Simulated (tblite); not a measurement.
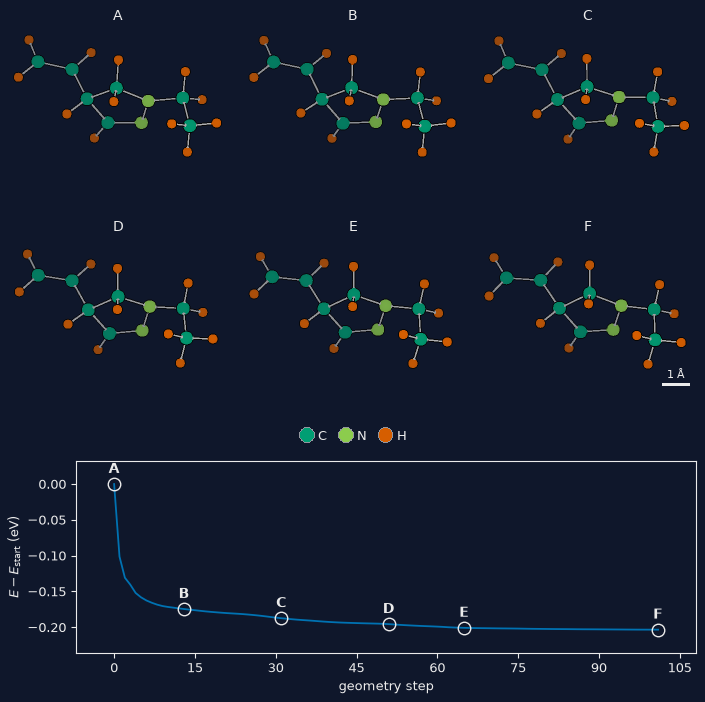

Frames of a relaxation of C$_{7}$H$_{12}$N$_{2}$, marked on the history of the run. The picture is a ball-and-stick view, seen at a tilt.

Computed with GFN2-xTB geometry optimisation, gas phase (tblite). 

Describe the path.

Answer. The largest moves after the best rigid fit, 0.38 Å, are those of H atoms. By element the largest moves are H 0.38 Å, N 0.29 Å, C 0.25 Å. Some distances before and after: C–N 1.302 → 1.270 Å, C–H 1.100 → 1.072 Å, C–C 1.349 → 1.320 Å, C–C 1.511 → 1.531 Å. Among the angles between lasting bonds that change: C–N–N 106.4° → 111.0°, C–C–H 120.5° → 124.3°, N–N–C 121.6° → 117.8°. After 101 geometry steps the energy has fallen by 0.203 eV. Cost: 0.57 s on 1 thread of Arm Neoverse V2, with other jobs on the host. From step 0 to 13: an H atom moves most (0.10 Å), energy −0.175 eV. From step 13 to 31: an H atom moves most (0.14 Å), energy −0.013 eV. From step 31 to 51: an H atom moves most (0.14 Å), energy −0.008 eV. From step 51 to 65: an H atom moves most (0.13 Å), energy −0.005 eV. From step 65 to 101: H atoms move most (0.11 Å), energy −0.003 eV.
